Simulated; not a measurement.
**PtF2 (1T sheet): Hubbard U and Hund's J by constrained RPA**

Aim: U, U′ and J for the Pt eg shell of PtF2 (1T sheet).

Main program and level: unnamed code; non-magnetic PBEsol, then constrained RPA, plane waves, PAW.

## Step 1: Starting point

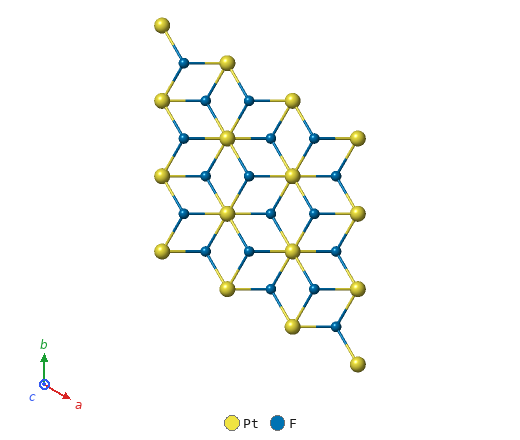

Start, viewed from above; platinum yellow, fluorine blue. 3×3×1 cells are drawn. Some periodic images of atoms are drawn too.

The cell holds 3 atoms: 1 Pt and 2 F. Its edges and angles: a = 3.574 Å, b = 3.574 Å, c = 29.052 Å, α = 90.0°, β = 90.0°, γ = 120.0°. Vacuum lies along c.

The structure was relaxed with PBEsol. The structure was generated from a model, not taken from a measurement. The runs that relaxed it are not among those shown. The program's search for lower electronic states was switched off, so nothing shows that the state found is the lowest. Spin-orbit coupling is left out unless a step names it. The default PAW set here is soft_2. Its files were made with PBE. The Coulomb interaction is cut off across the vacuum.

## Step 2: PBEsol bands and orbital weights

This step: DFT, PBEsol, plane waves, PAW.

input.yaml reads:

```yaml
crystal:
  lattice:
    - [0.0, 2.52714555, 2.52714555]
    - [2.52714555, -2.52714555, 0.0]
    - [16.77315334, 16.77315334, -16.77315334]
  atoms:
    - { symbol: Pt, position: [0.0, 0.0, 0.3205632404] }
    - { symbol: F, position: [0.3333333333, 0.6666666667, 0.3450912106] }
    - { symbol: F, position: [0.6666666667, 0.3333333333, 0.2960352702] }
  periodic: [true, true, false]
kpoints:
  mp_grid: { grid: [12, 12, 1] }
  band_path:
    path:
      - [0.0, 0.0, 0.0]
      - [0.5, 0.0, 0.0]
      - [0.33333333, 0.33333333, 0.0]
      - [0.0, 0.0, 0.0]
    npoints: 10
hamiltonian:
  xc: pbesol
scf:
  occupations: { method: gaussian, width: 0.08 }
  n_extra_bands: 19
  max_iter: 150
  lower_state_search: "off"
output:
  eigenvalues: true
  forces: true
  stress: true
  fatbands: true
  write_density: true
  write_potential: true
  elf: true
  volumetric_format: npy
```

The run is started by

```bash
$ dft run input.yaml --threads 4 --pin off --max-ram 14745MiB --backend cpu --events-out ev --progress --plain --runs-dir out
```

Numbers of over 12 decimals in the logs are rounded to 6 here.

Output:

```text
scf.n_extra_bands = 19 over 16 filled bands (N_el = 32.0): the run solves 35 bands
Engine: dft, aarch64-unknown-linux-gnu
Pseudopotentials: kind: paw
Pseudopotential: Pt, paw, valence charge 18, recommended cutoff 420 eV (normal), Pt.paw
Pseudopotential: F, paw, valence charge 7, recommended cutoff 420 eV (normal), F.paw
Functional definition: PBEsol
  exchange = pbesol_x
  correlation = pbesol_c
Crystal: 3 atoms, lattice volume = 321.363 Å³
Basis set: ecut = 420 eV, 6175 PW (Γ), exchange–correlation on 48×48×400 points (8 copies of the dense FFT grid, shifted against one another)
Bands: 35, of which v1, the nominal top of the filled ones, is band 16 counted from 1 (15 counted from 0)
Symmetry: 12 space group operations
Space group: P-3m1 (ITA 164), of the structure as read, at distance tolerance 6.8e-5 Å
k-points: 19 of 144
Non-local potential: Pt, projectors of the file, l = 0: 3, l = 1: 2, l = 2: 2, l = 3: 1
Non-local potential: F, projectors of the file, l = 0: 2, l = 1: 2, l = 2: 1
PAW form: soft (Blöchl's): semilocal exchange-correlation on the pseudo side does not see the compensation charge
PAW frozen core: Pt, regenerated for the run's functional, and the local potential with it (the file was generated under x = pbe(κ = 0.804, μ = 0.219515), c = pbe(β = 0.066725))
PAW frozen core: F, regenerated for the run's functional, and the local potential with it (the file was generated under x = pbe(κ = 0.804, μ = 0.219515), c = pbe(β = 0.066725))
PAW one-centre angular grid: Pt, 590 points (default); XC on 64 Gauss nodes
PAW one-centre angular grid: F, 110 points (default); XC on 64 Gauss nodes
Initial density: superposition of atomic densities (neutral atoms: chi_scale 0, normalization atom), corrected by the library's trained network
Initial wavefunctions: pseudopotential atomic-orbital guess
Functional: x = pbesol(κ = 0.804, μ = 0.123457), c = pbesol(β = 0.046)
SCF iter   1: F=—  HF=-13980.502159 eV  |F-HF|=—  |Δ(HF+E_count)|=         —  Δρ=7.49e-3  dr2=1.31e-1  ethr=1.77e-3  ⟨swp⟩=8.0  Hψ=3922  notcnv=0  defer=166
preconditioner: auto → LDOS  [metal: Δε(μ)=0.021 eV  Ē_g=17.069 eV  σ=0.080 eV  W_gap=0.15  n_scr=16 (ndim 8)  ℏωp=10.1 eV  f_vac=0.847  D(μ)=2.66/eV (n_scr^D=10)  β→1.0]
SCF iter   2: F=—  HF=-13980.484717 eV  |F-HF|=—  |Δ(HF+E_count)|=   1.74e-2  Δρ=3.61e-3  dr2=4.06e-2  ethr=4.09e-4  ⟨swp⟩=3.7  Hψ=1377  notcnv=0  defer=221
SCF iter   3: F=—  HF=-13980.478485 eV  |F-HF|=—  |Δ(HF+E_count)|=   6.23e-3  Δρ=2.63e-3  dr2=1.79e-2  ethr=1.27e-4  ⟨swp⟩=2.8  Hψ=956  notcnv=0  defer=221
SCF iter   4: F=—  HF=-13980.477738 eV  |F-HF|=—  |Δ(HF+E_count)|=   7.47e-4  Δρ=1.21e-3  dr2=4.50e-3  ethr=5.58e-5  ⟨swp⟩=2.8  Hψ=753  notcnv=0  defer=221
SCF iter   5: F=—  HF=-13980.476983 eV  |F-HF|=—  |Δ(HF+E_count)|=   7.55e-4  Δρ=1.80e-4  dr2=1.12e-4  ethr=1.41e-5  ⟨swp⟩=2.6  Hψ=839  notcnv=0  defer=221
SCF iter   6: F=—  HF=-13980.476974 eV  |F-HF|=—  |Δ(HF+E_count)|=   9.02e-6  Δρ=4.18e-5  dr2=5.83e-6  ethr=3.49e-7  ⟨swp⟩=2.8  Hψ=858  notcnv=0  defer=221
SCF iter   7: F=—  HF=-13980.476935 eV  |F-HF|=—  |Δ(HF+E_count)|=   3.86e-5  Δρ=6.66e-6  dr2=1.05e-7  ethr=3.13e-10  ⟨swp⟩=35.8  Hψ=9656  notcnv=0
SCF iter   8: F=-13980.476935 eV  HF=-13980.476935 eV  |F-HF|=1.21e-8  |Δ(HF+E_count)|=   6.35e-8  Δρ=1.15e-6  dr2=4.38e-9  ethr=3.13e-10  ⟨swp⟩=18.9  Hψ=5090  notcnv=0
SCF 1 converged in 8 iterations: F = -13980.476935 eV  dr2 = 4.38e-9
  greatest PAW one-centre occupation: 1.000 electrons in one spin orbital (limit 2), on the Pt atom at site 0 (counted from 0), in its partial waves of l = 0
NSCF: frozen V_eff on 31 k-points
WARN: The output density's exchange-correlation potential varies sharply where the density is thin. Do not read a vacuum level from v_tot or v_xc, or from such a field of the output density. On a cell that repeats whose density bears no net charge and no dipole along the vacuum's axis use v_es (v_loc + v_h of the components); under efield.dipole_correction with no amplitude use v_es + v_field, which holds any externa [...]
SCF converged after 8 iterations
Free energy (F): -13980.476935 eV
Harris-Foulkes:  -13980.476935 eV  (|F-HF|=1.21e-8)
Internal energy: -13980.468880 eV  (E = F + TS)
E sigma→0 (E₀):  -13980.472907 eV
Entropy (-TS):   -0.008055 eV (-2.685 meV/atom)
Fermi energy:    -5.527505 eV
--- Per-component energies (eV) ---
  E_band       = -873.429369
  E_kinetic    = 1044.640892
  E_local      = -57630.345139  (includes V_loc(G=0)·N_el)
  E_nonlocal   = 354.666381
  E_hartree    = 28138.558172
  E_xc         = -412.325721
  E_vxc        = -498.228925  (∫ρ·V_xc dr)
  E_paw        = -9703.163567  (= ΣΔE_a)
  E_vpaw       = -421.287096  (= ΣTr[D̂ρ^β])
  E_aug_tail   = 0.004002  (compensation charges beyond the density's cutoff)
  E_ewald      = 24227.124234
  E_core_change = 0.371866  (= ΣΔE_core)
  E_smearing   = -0.008055  (= −TS)
  E_closure    = -0.000000  (closes the sum)
  Σ components = -13980.476935   (vs F -13980.476935, Δ=0.00e0)
--- Forces (eV/Å), atoms counted from 1 ---
  atom   1  Pt     0.00000000     0.00000000    -0.00000000
  atom   2  F      0.01343214     0.01343214    -0.01343214
  atom   3  F     -0.01343214    -0.01343214     0.01343214
  max |Σ_I F_I| component: 1.91e-17 eV/Å
--- 2D stress c σ (N/m, compression-positive) ---
        0.023659      -0.011830       0.011830
       -0.011830       0.023659       0.011830
        0.011830       0.011830       0.023659
  P = ½ c Tr σ = 0.0355 N/m
--- Band table (eV; the first three rows and the last of 19) ---
  k-point 0: bands = [... 12 lower, -7.6026, -7.6026, -6.7091, -4.6253, -4.6253, -4.1131, -1.1917 (-1.1917°), -0.0283 (-0.0585°?), ... 15 higher]
  k-point 1: bands = [... 12 lower, -7.5634, -7.5398, -6.7149, -4.7731, -4.6812, -3.9397, -1.0767 (-1.0767°), 0.0785 (0.0490°), ... 15 higher]
  k-point 2: bands = [... 12 lower, -7.4753, -7.4060, -6.7682, -5.1647, -4.8227, -3.4301, -0.7557 (-0.7557°), 0.3973 (0.3701°), ... 15 higher]
  k-point 18: bands = [... 12 lower, -7.3067, -7.1420, -7.1420, -6.1962, -6.1962, -0.2201, 2.1238, 3.2660 (3.2661°), ... 15 higher]
  ° read free of the cell's end (the report's vacuum.weakly_bound_levels)
  °? not known for the slab's own: over its row's bound_up_to_ev there, or no deeper under its free states than its continued_xc_part_ev in size
```

Wall time 7.1 s (4 threads of Arm Neoverse V2, shared host); peak memory 0.68 GiB.

Electronic bands along the path, in eV, zero at the Fermi level:

```csv
point,band 13,band 14,band 15,band 16,band 17,band 18,band 19,band 20
Γ,-2.08,-2.08,-1.18,0.90,0.90,1.41,4.34,5.50
M,-1.97,-1.93,-1.51,-1.04,0.37,5.00,7.00,7.19
K,-1.78,-1.61,-1.61,-0.67,-0.67,5.31,7.65,8.79
Γ,-2.08,-2.08,-1.18,0.90,0.90,1.41,4.34,5.50
```

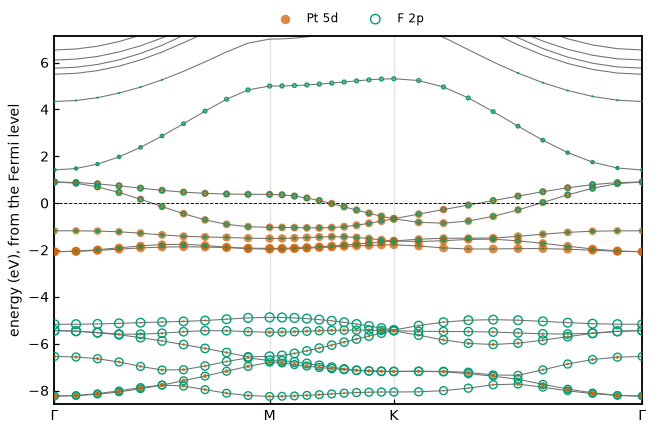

Electronic bands along the path; dots are coloured as in the legend, and their area grows with the weight.

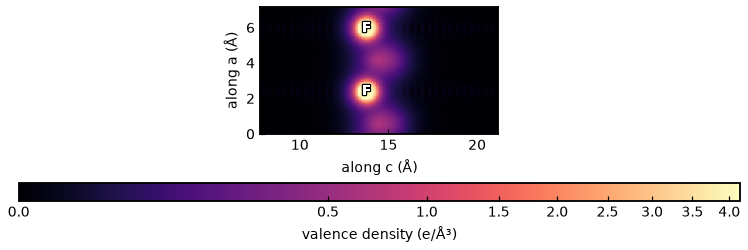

Valence density in the ca plane at fractional y = 0.333, with atoms of F within 0.2 Å of it. It is the smooth field of the valence electrons, not physical close to the nuclei. The colour scale is stretched toward low values. The far vacuum is left out of the map.

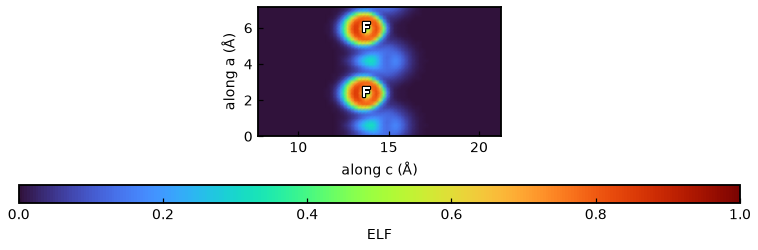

ELF in the ca plane at fractional y = 0.333, with atoms of F within 0.2 Å of it. It is the smooth field of the valence electrons, not physical close to the nuclei. The far vacuum is left out of the map.

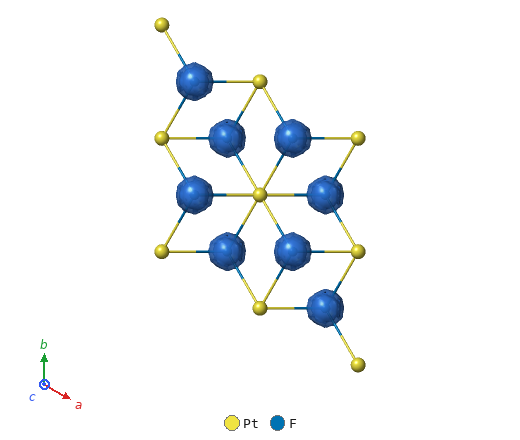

Surface of ELF = 0.77. 2×2×1 cells are drawn.

## Step 3: Constrained RPA: Pt eg, bands v1 to c1, 6×6×1 mesh, medium accuracy

Constrained RPA screens the interaction with every transition except those inside the target bands, which a later many-body model would treat itself.

This step: constrained RPA on PBEsol, plane waves, PAW.

input.yaml, the sections that differ from step 2:

```yaml
kpoints:
  mp_grid: { grid: [12, 12, 1] }
output:
  crpa:
    kmesh: [6, 6, 1]
    target_bands: [v1, c1]
    projections: [{ species: Pt, l: d, shell: 5, orbitals: [dz2, dx2-y2] }]
  local_orbitals:
    kmesh: [12, 12, 1]
    orbitals: [{ species: Pt, l: d, shell: 5, orbitals: [dz2, dx2-y2] }]
    window: { bands: [v1, c1] }
    seedname: lo
# crystal, hamiltonian, scf: as in step 2
```

Output:

```text
[...]
Crystal: 3 atoms, lattice volume = 321.363 Å³
Basis set: ecut = 420 eV, 6175 PW (Γ)
Bands: 35, of which v1, the nominal top of the filled ones, is band 16 counted from 1 (15 counted from 0)
Symmetry: 12 space group operations
[...]
k-points: 19 of 144
[...]
SCF iter   1: F=—  HF=-13980.502151 eV  |F-HF|=—  |Δ(HF+E_count)|=         —  Δρ=7.49e-3  dr2=1.31e-1  ethr=1.77e-3  ⟨swp⟩=8.0  Hψ=3920  notcnv=0  defer=165
[...]
SCF iter   7: F=-13980.476994 eV  HF=-13980.476994 eV  |F-HF|=4.68e-8  |Δ(HF+E_count)|=   1.44e-6  Δρ=6.17e-6  dr2=9.34e-8  ethr=3.13e-10  ⟨swp⟩=26.4  Hψ=7138  notcnv=0
SCF 1 converged in 7 iterations: F = -13980.476994 eV  dr2 = 9.34e-8
[...]
NSCF: frozen V_eff on 22 k-points
[...]
cRPA screening: q 1/36
cRPA screening: q 2/36
cRPA screening: q 8/36 (q-point 3)
cRPA screening: q 14/36 (q-point 4)
cRPA screening: q 17/36 (q-point 8)
cRPA screening: q 23/36 (q-point 9)
cRPA screening: q 35/36 (q-point 15)
SCF converged after 7 iterations
Free energy (F): -13980.476994 eV
[...]
Internal energy: -13980.468938 eV  (E = F + TS)
E sigma→0 (E₀):  -13980.472966 eV
Entropy (-TS):   -0.008056 eV (-2.685 meV/atom)
Fermi energy:    -5.527404 eV
[...]
--- Band table (eV; the first three rows and the last of 19) ---
  k-point 0: bands = [... 12 lower, -7.6025, -7.6025, -6.7090, -4.6252, -4.6252, -4.1131, -1.1910, -0.0416, ... 15 higher]
  k-point 1: bands = [... 12 lower, -7.5633, -7.5397, -6.7147, -4.7730, -4.6811, -3.9397, -1.0759, 0.0653, ... 15 higher]
  k-point 2: bands = [... 12 lower, -7.4751, -7.4059, -6.7681, -5.1646, -4.8227, -3.4301, -0.7550, 0.3846, ... 15 higher]
  k-point 18: bands = [... 12 lower, -7.3065, -7.1419, -7.1419, -6.1961, -6.1961, -0.2200, 2.1244, 3.2651, ... 15 higher]
  the weakly bound empty levels are not read free of the cell's end (no_gap_told)
--- cRPA (band scheme, projected local orbitals): target bands 16..17 (1-based), 2 Wannier function(s), 6×6×1 mesh, 34 bands' worth read of 39 solved, ecut_chi 136.0 eV, v(q+G=0) probe_charge, pair densities all_electron ---
  bands read: the sum over 34 bands ends inside a degenerate multiplet in 2 slots, whose members it reads at an even weight; the widest, k=14: bands 34 to 35 (counted from 1) at 1/2 each
  χ-basis size per q: N_G = 1142..1190
  window electrons = 2.0000, filled by tetrahedron_uncorrected; constrained ε̄⁻¹(q = 0, 0) head = 0.788362; min gauge Gram eig = 0.2786
  Kanamori averages over each shell's own Wannier functions (sites counted from 0, functions from 1):
    Site 0, 5D, 2 of 5 d orbitals (Wannier functions 1, 2; wannier90's mr 1, 4):
      screened: U = 4.5447 eV, U' = 3.8864 eV, J = 0.3291 eV
      screened, to within: U = 1.1e-2 eV, U' = 1.1e-2 eV, J = 5.0e-4 eV
      bare: V = 12.3245 eV, V' = 11.2563 eV, J = 0.5341 eV
  Hermiticity witness max|P − P†| over intra, direct and exchange elements: 4.67e-17 eV (screened), 1.38e-17 eV (bare)
  Reality witness max|Im| over intra, direct and exchange elements: 2.82e-17 eV (screened), 6.26e-17 eV (bare)
```

It took 71 s on 4 threads; peak memory 1.6 GiB; 4.5 min of CPU time.

Numbers from this step:

* U: 4.545 eV
* U prime (inter-orbital): 3.886 eV
* J: 0.3291 eV
* bare V: 12.32 eV
* bare J: 0.5341 eV
* stated bound on U: 0.01007 eV
* U over bare V: 0.3688
* electrons in the window: 2.000
* head of the constrained inverse dielectric matrix: 0.7884
* least eigenvalue of the projection's overlap: 0.2786
* target functions: 2
* bands in the sums: 34
* r.m.s. miss of the model bands: 2.55e-4 eV
* width of the target bands: 1.961 eV
* weight of the projected orbitals in the window: 0.7238

On the Pt eg shell, screening brings the on-site interaction from 12.3 eV down to U = 4.54 eV.

Kanamori averages over each shell's functions. Crpa shells, by row:

```csv
site,element,shell,orbitals,U (eV),U' (eV),J (eV),bare V (eV),bare V' (eV),bare J (eV),bound on U (eV)
1,Pt,5D,2,4.545,3.886,0.3291,12.32,11.26,0.5341,0.01007
```

Density-density elements U_iijj, eV. U matrix, by row:

```csv
orbital,Pt1 dz2,Pt1 dx2-y2
Pt1 dz2,4.545,3.886
Pt1 dx2-y2,3.886,4.545
```

Exchange elements U_ijji, eV. J matrix, by row:

```csv
orbital,Pt1 dz2,Pt1 dx2-y2
Pt1 dz2,-,0.329
Pt1 dx2-y2,0.329,-
```

Projected local orbitals of the target window. Electronic bands along the path, in eV, zero at the Fermi level; # counts the bands kept:

```csv
point,#1,#2
Γ,0.90,0.90
M,-1.04,0.37
K,-0.67,-0.67
Γ,0.90,0.90
```

The same for Kohn-Sham, solved directly:

```csv
point,#1,#2
Γ,0.90,0.90
M,-1.04,0.37
K,-0.67,-0.67
Γ,0.90,0.90
```

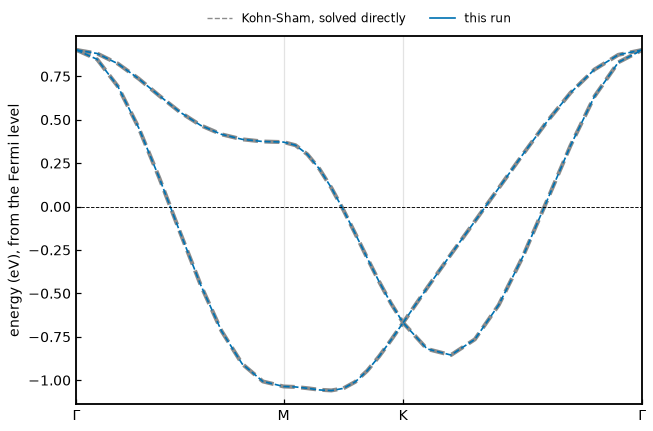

Electronic bands along the path; dashed: Kohn-Sham, solved directly.

Onsite levels, by row:

```csv
orbital,level less Fermi level (eV)
Pt1 dz2,-0.1234
Pt1 dx2-y2,-0.1234
```

Largest distinct elements between sites. Hoppings, by row:

```csv
from,to,cell,distance (Å),t (eV)
Pt1 dx2-y2,Pt1 dx2-y2,0 -1 0,3.574,0.3384
Pt1 dz2,Pt1 dz2,-1 0 0,3.574,0.2514
Pt1 dx2-y2,Pt1 dz2,1 1 0,3.574,-0.1507
Pt1 dx2-y2,Pt1 dx2-y2,1 1 0,3.574,0.0774
Pt1 dx2-y2,Pt1 dx2-y2,0 2 0,7.148,0.0174
Pt1 dz2,Pt1 dz2,-2 -1 0,6.19,-0.0166
Pt1 dz2,Pt1 dz2,-2 0 0,7.148,0.0163
Pt1 dx2-y2,Pt1 dx2-y2,-2 -2 0,7.148,0.0139
Pt1 dz2,Pt1 dz2,0 -2 0,7.148,0.0127
Pt1 dx2-y2,Pt1 dx2-y2,1 -1 0,6.19,-0.0113
Pt1 dz2,Pt1 dz2,0 1 0,3.574,-0.0096
Pt1 dx2-y2,Pt1 dz2,-1 1 0,6.19,-0.0092
```

(Continued in part 2 of 2.)

[Paths, hosts, dates, memory and timing lines, banners, echoed tables and standing remarks are left out of the program output.]

[Logs are printed without paths, hosts, clocks, repeated set-up lines and the standing remarks that a program may print on its own settings, such as how far it seeks lower states.]

[Runs of the session that timed out or met a known fault of the program may be left out.]

[Hosts, paths, dates, database ids (printed as entryN), source tags and the programs' standing remarks are cut or masked in the printed files.]
